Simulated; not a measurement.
# Calculations on K8CdMg7F24

### Relaxation

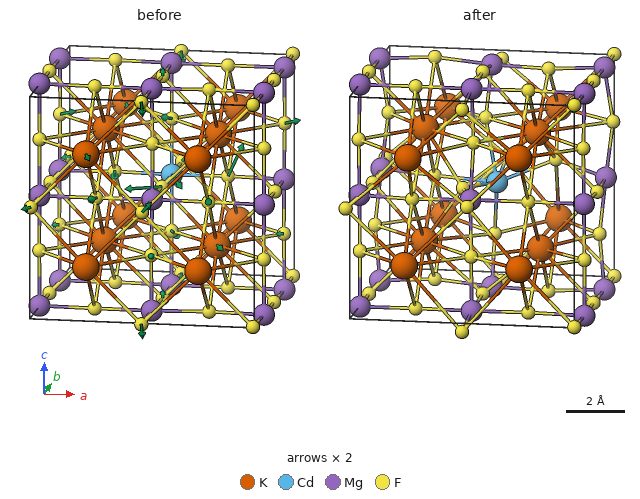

The structure of a defect cell of composition K$_{8}$CdMg$_{7}$F$_{24}$ (cell charge −1) before (left) and after (right) a relaxation, at one scale. The green arrows give the displacements, magnified 2 times.

Style: ball-and-stick. Shown: the cell of the calculation (origin shifted), slightly off an axis.

All numbers below come from DFT, PBEsol, PAW, plane waves. Set-up: plane-wave cutoff 420 eV; k-point mesh 1 × 1 × 1; mesh shifted by (0.25, 0.25, 0.25); collinear spin; atoms relaxed in a fixed cell; force threshold 0.03 eV/Å; at most 80 steps.

> What changed between the two?

An F atom moves most: 0.69 Å along [−2 −1 0]. By element the largest moves are F 0.69 Å, Cd 0.37 Å, K 0.19 Å, Mg 0.10 Å. The lattice vectors keep their values. Among the contacts that change: F–K 2.811 → 3.441 Å, F–K 2.829 → 3.445 Å, F–K 2.813 → 3.318 Å, F–K 2.860 → 3.313 Å. Bond angles that change, for instance: Cd–F–Mg 179.5° → 139.2°, Cd–F–Mg 177.7° → 139.1°, Cd–F–Mg 177.2° → 139.2°. Over 10 geometry steps the energy falls by 2.080 eV per cell of the calculation. The largest force component goes from 3.8 to 0.013 eV/Å. The run took 58 s on 7 threads of Arm Neoverse-V2, peak memory 1.6 GiB.

Limits of the set-up: the periodic images lie only 8.0 Å apart, so the values are limited by the cell's size; the cell is charged, on a uniform background, and energies carry no finite-size correction.

### Relaxation

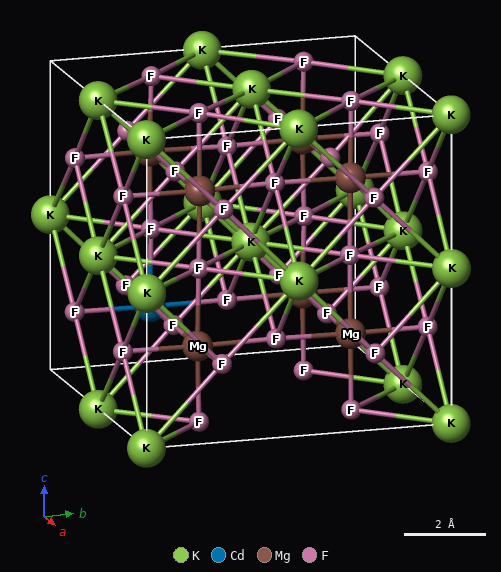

Starting structure of a defect cell of composition K$_{8}$CdMg$_{7}$F$_{24}$. The picture is a ball-and-stick view of the cell of the calculation, seen slightly off an axis.

Theory: DFT, PBEsol, PAW, plane waves.

The input:
```yaml
crystal:
  lattice:
    - [7.982544, 0.000000, 0.000000]
    - [0.000000, 7.982544, 0.000000]
    - [0.000000, 0.000000, 7.982544]
  atoms:
    - { symbol: K, position: [0.994164, 0.000618, 0.998338] }
    - { symbol: K, position: [0.001065, 0.999692, 0.502160] }
    - { symbol: K, position: [0.000727, 0.498134, 0.994172] }
    - { symbol: K, position: [0.000902, 0.499918, 0.501561] }
    - { symbol: K, position: [0.495980, 0.999847, 0.997940] }
    - { symbol: K, position: [0.501652, 0.998529, 0.496939] }
    - { symbol: K, position: [0.500006, 0.502378, 0.994826] }
    - { symbol: K, position: [0.499664, 0.499259, 0.500463] }
    - { symbol: Cd, position: [0.250113, 0.248233, 0.247825] }
    - { symbol: Mg, position: [0.249123, 0.246205, 0.751206] }
    - { symbol: Mg, position: [0.252321, 0.747278, 0.251646] }
    - { symbol: Mg, position: [0.249510, 0.747914, 0.750231] }
    - { symbol: Mg, position: [0.750813, 0.245344, 0.247471] }
    - { symbol: Mg, position: [0.751133, 0.252661, 0.749810] }
    - { symbol: Mg, position: [0.749536, 0.747727, 0.247544] }
    - { symbol: Mg, position: [0.749895, 0.747298, 0.752356] }
    - { symbol: F, position: [0.248268, 0.253203, 0.993289] }
    - { symbol: F, position: [0.249668, 0.251332, 0.499608] }
    - { symbol: F, position: [0.246325, 0.753334, 0.999104] }
    - { symbol: F, position: [0.252283, 0.753114, 0.500759] }
    - { symbol: F, position: [0.748622, 0.251027, 0.001611] }
    - { symbol: F, position: [0.752880, 0.248735, 0.499872] }
    - { symbol: F, position: [0.748741, 0.750527, 0.000620] }
    - { symbol: F, position: [0.750776, 0.745725, 0.502076] }
    - { symbol: F, position: [0.996096, 0.248581, 0.252048] }
    - { symbol: F, position: [0.998276, 0.252810, 0.752651] }
    - { symbol: F, position: [0.002254, 0.749409, 0.247701] }
    - { symbol: F, position: [0.996159, 0.747592, 0.750354] }
    - { symbol: F, position: [0.501656, 0.245089, 0.252295] }
    - { symbol: F, position: [0.500113, 0.251853, 0.749138] }
    - { symbol: F, position: [0.502650, 0.748817, 0.249505] }
    - { symbol: F, position: [0.503754, 0.759182, 0.753949] }
    - { symbol: F, position: [0.250213, 0.000563, 0.250121] }
    - { symbol: F, position: [0.253841, 0.000389, 0.749340] }
    - { symbol: F, position: [0.250874, 0.499821, 0.249587] }
    - { symbol: F, position: [0.247230, 0.501305, 0.745762] }
    - { symbol: F, position: [0.754015, 0.999242, 0.250334] }
    - { symbol: F, position: [0.749141, 0.002143, 0.751489] }
    - { symbol: F, position: [0.755232, 0.501362, 0.252304] }
    - { symbol: F, position: [0.744604, 0.500762, 0.753926] }
  symmetry: { detect: false }
kpoints:
  mp_grid: { grid: [1, 1, 1], shift: [0.25, 0.25, 0.25] }
hamiltonian:
  xc: pbesol
scf:
  occupations: { method: fermi_dirac, width: 0.01 }
relax:
  f_tol: 0.03
  max_steps: 80
  escape_saddle: false
  adjacent_minimum: "off"
output:
  forces: true
  eigenvalues: true
  populations: true
```

Command:
```bash
dft run in.yaml --threads 7 --pin off --max-ram 13300MiB --runs-dir r --events-out ev --progress --plain
```

**What does the optimiser find from here?**

The energy falls by 1.059 eV per cell of the calculation in 3 geometry steps. The largest force component goes from 3.6 to 0.016 eV/Å. The atom that moves furthest is F33 (0.13 Å roughly along −b). Largest moves by element: F 0.13 Å, K 0.05 Å, Mg 0.04 Å, Cd 0.02 Å. The cell stays as it was. Among the contacts that change: Mg11–F33 2.022 → 1.872 Å, Cd9–F33 1.977 → 2.119 Å, Mg10–F18 2.009 → 1.872 Å, Mg13–F29 1.989 → 1.872 Å. Bond angles that change, for instance: Mg12–F32–Mg16 174.6° → 179.8°, K6–F29–K7 179.6° → 175.7°, K1–F25–Mg13 88.4° → 92.1°.

History of the run:

| step | E − E(0), meV/atom | largest force component, eV/Å |
| --- | --- | --- |
| 0 | 0.00 | 3.5916 |
| 1 | -21.74 | 1.3283 |
| 2 | -26.47 | 0.0158 |
| 3 | -26.47 | 0.0158 |

The structure at the end:

```
CELL_PARAMETERS angstrom
7.98254 0.00000 0.00000
0.00000 7.98254 0.00000
0.00000 0.00000 7.98254
ATOMIC_POSITIONS crystal
K 0.99776 0.99757 0.99780
K 0.99771 0.99778 0.50182
K 0.99785 0.50204 0.99775
K 0.99779 0.50190 0.50178
K 0.50222 0.99766 0.99763
K 0.50238 0.99782 0.50194
K 0.50213 0.50204 0.99774
K 0.50225 0.50190 0.50176
Cd 0.25004 0.24984 0.24968
Mg 0.24996 0.24996 0.74974
Mg 0.25006 0.74987 0.24978
Mg 0.24997 0.74997 0.74969
Mg 0.75006 0.24979 0.24978
Mg 0.74995 0.24985 0.74988
Mg 0.75009 0.74975 0.24986
Mg 0.74996 0.74992 0.74977
F 0.25091 0.25151 0.98421
F 0.24882 0.24966 0.51521
F 0.24975 0.74943 0.99818
F 0.25026 0.75084 0.50120
F 0.74922 0.24966 0.99835
F 0.75082 0.24994 0.50148
F 0.75019 0.75001 0.99907
F 0.74977 0.74965 0.50053
F 0.98452 0.25056 0.24923
F 0.99843 0.25014 0.75074
F 0.99850 0.74932 0.25007
F 0.99930 0.74972 0.74950
F 0.51556 0.24899 0.25138
F 0.50147 0.24966 0.74914
F 0.50161 0.75040 0.24963
F 0.50063 0.75036 0.75002
F 0.24942 0.98439 0.24850
F 0.24977 0.99861 0.75038
F 0.25094 0.51545 0.25034
F 0.25017 0.50157 0.74896
F 0.75065 0.99829 0.24994
F 0.75024 0.99913 0.74973
F 0.74953 0.50128 0.24966
F 0.74962 0.50067 0.75009
```

After the run, drawn alike:

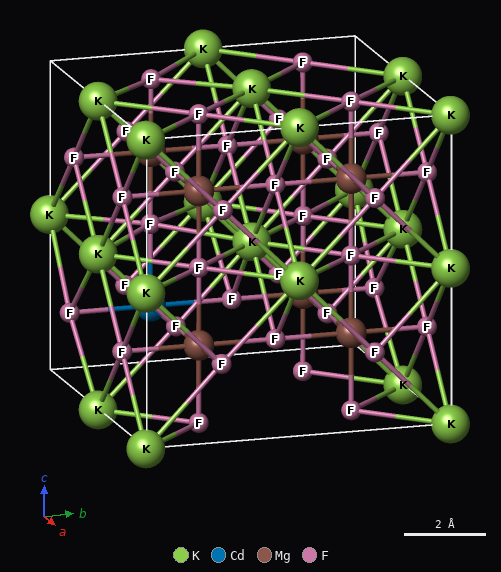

Limits of the set-up: the periodic images lie only 8.0 Å apart, so the values are limited by the cell's size.

### Defect

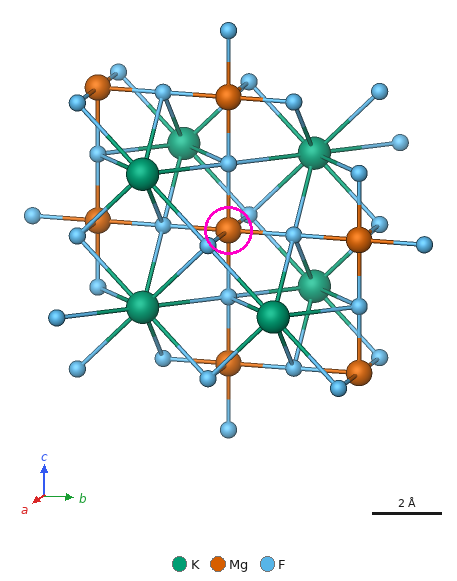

Perfect KMgF₃. A ball-and-stick model of the atoms within 6.0 Å of one point, in a slice 4.2 Å thick across the line of sight, seen slightly off an axis.

Level of theory: DFT, PBEsol, PAW, plane waves. Set-up: plane-wave cutoff 420 eV; k-point mesh 1 × 1 × 1; mesh shifted by (0.25, 0.25, 0.25); collinear spin. Fermi-Dirac smearing of 0.01 eV. A uniform background neutralises the charged cell. The axes drawn are those of the host's conventional cell.

A magnesium atom is replaced by cadmium at the ringed place, in charge state −1. The supercell has 40 sites, and the atoms are relaxed at the host's cell.

> How do the neighbours respond?

In the host the Mg atom has 6 F at 2.00 Å; the Cd atom ends with 6 F at 2.23 to 2.33 Å. Of the host's atoms, a fluorine atom moves furthest from its site, by 0.68 Å. The Cd atom itself moves about 0.40 Å from where it was put, the exact value depending on how a shift of the host is counted. The cell's net moment is 1.00 μB.

The relaxed defect, seen from the same direction:

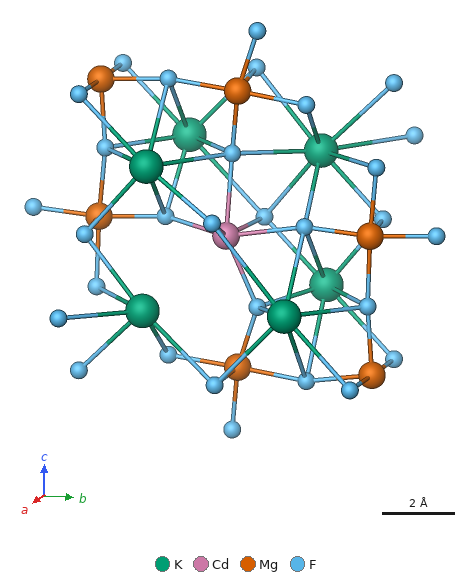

Limits of the set-up: the periodic images lie only 8.0 Å apart, so the values are limited by the cell's size; the cell is charged, on a uniform background, and energies carry no finite-size correction.
